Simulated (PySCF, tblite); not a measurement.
# C3H4S3: changes of charge, electronic excitations

Aim: compute the changes of charge, electronic excitations of C3H4S3 (`S=C1SCCS1`).

Programs: tblite 0.8.0 and PySCF 2.14.0, with routines of our own; each step states its level. All values are computed. Atoms count from 0.

### 1 The system as given

10 atoms, charge 0, multiplicity 1; geometry from: start built from the parent or by distance geometry.

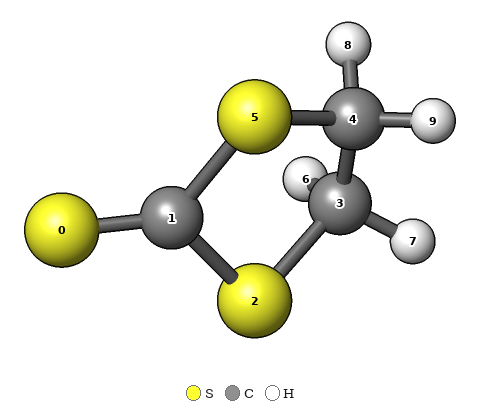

The starting geometry (sulfur yellow, carbon grey, hydrogen white).

### 2 Geometry optimisation with GFN2-xTB

What the job is given:

```
{"job": {"kind": "relax", "xc": "GFN2-xTB", "basis": "xTB"}, "charge": 0, "multiplicity": 1}
S      3.241800     0.298700    -0.317100
C      1.799900     0.190700    -0.489100
S      0.844000    -1.335400    -0.615800
C     -0.637900    -0.765500     0.245900
C     -0.891300     0.654800     0.037600
S      0.565300     1.500300    -0.563600
H     -0.470600    -1.040100     1.336200
H     -1.477600    -1.410500    -0.074700
H     -1.159800     1.133400     1.007700
H     -1.796200     0.783000    -0.612100
```

Started as:

```console
OMP_NUM_THREADS=1 python redox_run.py task.json out
```

One launch serves the whole session: the jobs run in the order shown.

Log:

```text
step      E/eV     max force
  0    -493.55598   10.381
  1    -494.21921    3.036
  2    -494.38457    1.839
  3    -494.43827    1.250
  4    -494.45413    0.390
  5    -494.46205    0.352
  6    -494.48720    0.340
  7    -494.49206    0.260
  8    -494.50024    0.299
  9    -494.50597    0.363
 10    -494.51623    0.336
 11    -494.52956    0.379
 12    -494.54675    0.502
 13    -494.56268    0.439
 14    -494.58302    0.386
 15    -494.59659    0.387
 16    -494.61040    0.325
 17    -494.62778    0.341
 18    -494.64181    0.361
 19    -494.64940    0.356
 20    -494.65455    0.489
 21    -494.66007    0.202
 22    -494.66378    0.114
 23    -494.66572    0.119
 24    -494.66685    0.114
 25    -494.66820    0.100
 26    -494.67011    0.094
 27    -494.67207    0.102
 28    -494.67383    0.121
 29    -494.67566    0.137
 30    -494.67771    0.130
 31    -494.67947    0.102
 32    -494.68064    0.079
 33    -494.68151    0.088
 34    -494.68248    0.104
 35    -494.68393    0.117
 36    -494.68585    0.143
 37    -494.68772    0.124
 38    -494.68894    0.071
 39    -494.68957    0.052
 40    -494.68998    0.050
 41    -494.69029    0.041
 42    -494.69047    0.036
 43    -494.69056    0.036
 44    -494.69063    0.030
 45    -494.69068    0.017
 46    -494.69070    0.010
 47    -494.69071    0.008
```

Hardware: 1 thread of Intel Xeon 6975P-C, shared host.

Step by step: (not every step is listed)

| step | energy from step 0 (eV) | largest force (eV/Å) |
| --- | --- | --- |
| 0 | 0.0000 | 10.3809 |
| 1 | -0.6632 | 3.0356 |
| 2 | -0.8286 | 1.8391 |
| 3 | -0.8823 | 1.2500 |
| 4 | -0.8982 | 0.3897 |
| 5 | -0.9061 | 0.3524 |
| 6 | -0.9312 | 0.3395 |
| 7 | -0.9361 | 0.2599 |
| 8 | -0.9443 | 0.2993 |
| 11 | -0.9736 | 0.3791 |
| 14 | -1.0270 | 0.3864 |
| 17 | -1.0718 | 0.3411 |
| 20 | -1.0986 | 0.4886 |
| 23 | -1.1097 | 0.1191 |
| 26 | -1.1141 | 0.0936 |
| 29 | -1.1197 | 0.1372 |
| 32 | -1.1247 | 0.0791 |
| 35 | -1.1279 | 0.1167 |
| 38 | -1.1330 | 0.0713 |
| 41 | -1.1343 | 0.0414 |
| 42 | -1.1345 | 0.0361 |
| 43 | -1.1346 | 0.0363 |
| 44 | -1.1347 | 0.0297 |
| 45 | -1.1347 | 0.0170 |
| 46 | -1.1347 | 0.0102 |
| 47 | -1.1347 | 0.0082 |

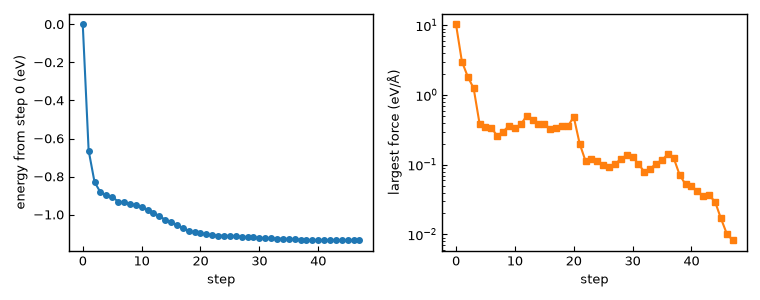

Energy and force, step by step.

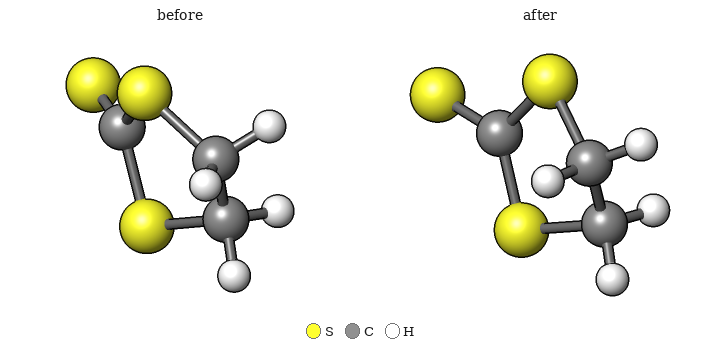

The geometry before (left) and after (right).

Close pairs (by a distance rule), those that changed most:

| bond | before (Å) | after (Å) | change (Å) |
| --- | --- | --- | --- |
| S0–C1 | 1.456 | 1.624 | +0.168 |
| C1–S2 | 1.805 | 1.752 | -0.053 |
| C3–C4 | 1.458 | 1.510 | +0.052 |
| C1–S5 | 1.801 | 1.752 | -0.050 |
| C3–H6 | 1.137 | 1.091 | -0.046 |
| C4–S5 | 1.788 | 1.829 | +0.040 |
| C4–H9 | 1.121 | 1.091 | -0.030 |
| C4–H8 | 1.115 | 1.088 | -0.026 |

The end geometry stands in the next job.

### 3 Infrared spectrum with GFN2-xTB

What the job is given:

```
{"job": {"kind": "ir", "xc": "GFN2-xTB", "basis": "xTB"}, "charge": 0, "multiplicity": 1}
S      3.231869     0.355981    -0.870285
C      1.672610     0.182794    -0.451538
S      0.813177    -1.338064    -0.582593
C     -0.667145    -0.815862     0.355386
C     -0.906226     0.645083     0.057135
S      0.704443     1.503387     0.170458
H     -0.464110    -0.982976     1.414172
H     -1.498574    -1.440589     0.034403
H     -1.576855     1.105123     0.780387
H     -1.291423     0.794431    -0.952579
```

Log:

```text
mode    cm-1     km/mol
  1      85.9      1.35
  2     194.2      2.13
  3     220.3      0.04
  4     344.4      0.21
  5     390.4      6.05
  6     438.8      0.62
  7     507.7      8.16
  8     681.0      2.66
  9     691.4      2.21
 10     783.3     82.15
 11     837.7      1.44
 12     935.1      2.74
 13    1032.6      2.21
 14    1065.8      0.44
 15    1085.5    144.14
 16    1122.4      3.23
 17    1216.0      0.87
 18    1248.6     11.92
 19    1423.5      5.69
 20    1437.7      2.16
 21    2975.6      0.17
 22    2986.7      6.71
 23    3014.5      1.47
 24    3015.2      1.13
ZPE 165.888  H(298)-E 185.329  G(298)-E 85.222 kJ/mol  S 335.76 J/(mol K)
```

Hardware: 1 thread of Intel Xeon 6975P-C, shared host.

The strongest bands and the atoms that carry them (share of the mass-weighted mode):

| cm⁻¹ | km/mol | atoms |
| --- | --- | --- |
| 390 | 6.0 | C1 86 % |
| 508 | 8.2 | S2 38 %, S5 37 %, S0 21 % |
| 783 | 82.2 | C1 78 % |
| 1086 | 144.1 | C1 74 %, S0 18 % |
| 1122 | 3.2 | H7 22 %, H8 21 %, C3 20 %, C4 20 % |
| 1249 | 11.9 | H6 39 %, H9 38 % |
| 1424 | 5.7 | H7 24 %, H6 23 %, H8 23 %, H9 22 % |
| 2987 | 6.7 | H6 47 %, H9 46 % |

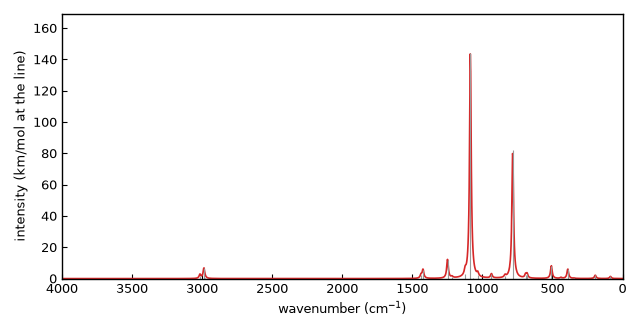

The infrared spectrum from these modes, unscaled. Lines are broadened to a width of 14 cm⁻¹ (Lorentzian).

### 4 Optimising the geometry at PBE0-D3(BJ)/def2-SVP

The job, as its differences from that of step 3:

```diff
@@ -1,2 +1,2 @@
-{"job": {"kind": "ir", "xc": "GFN2-xTB", "basis": "xTB"}, "charge": 0, "multiplicity": 1}
+{"job": {"xc": "PBE0", "basis": "def2-SVP", "d3": "d3bj", "grid": 1, "kind": "geom"}, "charge": 0, "multiplicity": 1}
 S      3.231869     0.355981    -0.870285
```

Log:

```text
step   0  E = -1310.29641784  max force = 0.011127
step   1  E = -1310.29692442  max force = 0.001690
step   2  E = -1310.29693802  max force = 0.000235
optimisation converged
```

Wall time 11 s (1 thread of Intel Xeon 6975P-C, shared host); peak memory 0.52 GiB.

Step by step:

| step | energy from step 0 (eV) | largest force component (eV/Å) |
| --- | --- | --- |
| 0 | 0.0000 | 0.5722 |
| 1 | -0.0138 | 0.0869 |
| 2 | -0.0142 | 0.0121 |

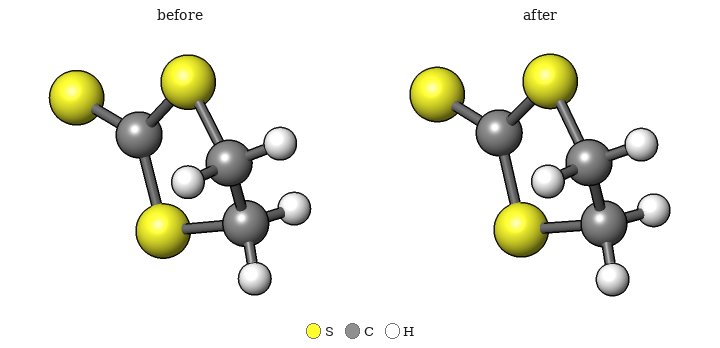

The geometry before (left) and after (right).

Distances of close pairs at the start and the end, largest changes first:

| bond | before (Å) | after (Å) | change (Å) |
| --- | --- | --- | --- |
| C4–H8 | 1.088 | 1.101 | +0.012 |
| C3–H7 | 1.088 | 1.101 | +0.012 |
| C4–S5 | 1.829 | 1.817 | -0.011 |
| S2–C3 | 1.829 | 1.817 | -0.011 |
| C3–H6 | 1.091 | 1.101 | +0.010 |
| C4–H9 | 1.091 | 1.101 | +0.010 |
| C3–C4 | 1.510 | 1.515 | +0.005 |
| C1–S5 | 1.752 | 1.756 | +0.005 |

The end geometry stands in the next job.

| at the end point | value |
| --- | --- |
| point group (found at 0.08 Å tolerance) | C2 |
| rotational constants (GHz, main isotopes) | 3.155, 1.718, 1.146 |
| dipole moment (D) | 4.86 |

### 5 Harmonic vibrations (C3H4S3): PBE0-D3(BJ)/def2-SVP

What the job is given:

```
{"job": {"xc": "PBE0", "basis": "def2-SVP", "d3": "d3bj", "grid": 2, "kind": "hessian"}, "charge": 0, "multiplicity": 1}
S      3.248900     0.393389    -0.840055
C      1.682586     0.204214    -0.437103
S      0.822483    -1.317100    -0.608802
C     -0.654891    -0.828677     0.329915
C     -0.901921     0.641919     0.062071
S      0.691759     1.502359     0.209437
H     -0.473447    -1.016908     1.399759
H     -1.497804    -1.452611    -0.003736
H     -1.597559     1.080154     0.793705
H     -1.301304     0.804318    -0.951337
```

Log:

```text
coarse grid: 10616 points
cycle   1  E = -1310.1263561395  dE =  8.387e-01  |g| = 3.640e-01  |ddm| = 3.729e+00
cycle   2  E = -1309.9623318357  dE =  1.640e-01  |g| = 8.364e-01  |ddm| = 1.769e+00
cycle   3  E = -1310.1713673657  dE = -2.090e-01  |g| = 4.908e-02  |ddm| = 1.233e+00
cycle   4  E = -1310.1719793948  dE = -6.120e-04  |g| = 2.225e-02  |ddm| = 1.179e-01
cycle   5  E = -1310.1720897658  dE = -1.104e-04  |g| = 1.089e-02  |ddm| = 4.291e-02
cycle   6  E = -1310.1721296675  dE = -3.990e-05  |g| = 1.450e-03  |ddm| = 1.825e-02
cycle   7  E = -1310.1721301388  dE = -4.713e-07  |g| = 6.851e-04  |ddm| = 2.474e-03
final grid: 90352 points
cycle   8  E = -1310.2969331470  dE = -5.580e-06  |g| = 1.077e-02  |ddm| = 3.076e-02
cycle   9  E = -1310.2968774407  dE =  5.571e-05  |g| = 1.790e-02  |ddm| = 3.046e-02
cycle  10  E = -1310.2969609394  dE = -8.350e-05  |g| = 2.784e-03  |ddm| = 2.214e-02
cycle  11  E = -1310.2969632218  dE = -2.282e-06  |g| = 4.554e-04  |ddm| = 4.322e-03
cycle  12  E = -1310.2969632786  dE = -5.680e-08  |g| = 7.846e-05  |ddm| = 5.881e-04
cycle  13  E = -1310.2969632799  dE = -1.285e-09  |g| = 3.499e-05  |ddm| = 1.338e-04
cycle  14  E = -1310.2969632803  dE = -3.681e-10  |g| = 9.565e-06  |ddm| = 7.064e-05
cycle  15  E = -1310.2969632803  dE = -4.093e-11  |g| = 6.645e-07  |ddm| = 2.016e-05
converged SCF energy = -1310.2969632803

mode    cm-1
  1     112.4
  2     237.5
  3     248.1
  4     396.6
  5     460.6
  6     491.0
  7     512.5
  8     699.3
  9     703.5
 10     842.1
 11     896.0
 12     953.3
 13    1012.9
 14    1118.1
 15    1152.8
 16    1187.8
 17    1264.2
 18    1307.1
 19    1433.6
 20    1448.8
 21    3084.2
 22    3085.1
 23    3153.3
 24    3162.7
ZPE 173.241  H(298)-E 191.665  G(298)-E 93.543 kJ/mol  S 329.10 J/(mol K)
```

Wall time 2.6 min (1 thread of Intel Xeon 6975P-C, shared host); peak memory 1.7 GiB.

Zero-point energy 173.24 kJ/mol (xTB gave 165.89).

[end of part 1 of 2]
